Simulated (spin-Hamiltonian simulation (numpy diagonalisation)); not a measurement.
# Magnetometry of isolated spins: Fe³⁺

Computed from a spin Hamiltonian for Fe³⁺ in a powder, as isolated centres without exchange between them. Spin S = 5/2; g = 2.0136; D = 2240 MHz. χ is taken as moment over field at 1 T.

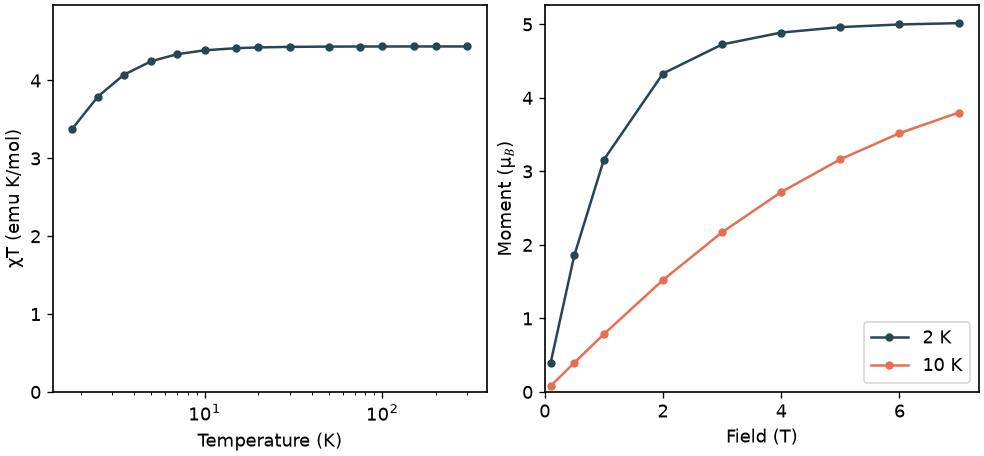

At 300 K χT is 4.436 emu K/mol, an effective moment of 5.96 μ_B. Free spins with S = 5/2 and these g values give the same: N_A μ_B² g² S(S + 1)/3k_B = 4.436. On cooling to 1.8 K it falls by 24 %. The field of 1 T used here begins to saturate the spins at such temperatures, which accounts for it. At 2 K and 7 T the moment is 5.02 μ_B, close to the saturation value g S = 5.03 μ_B.
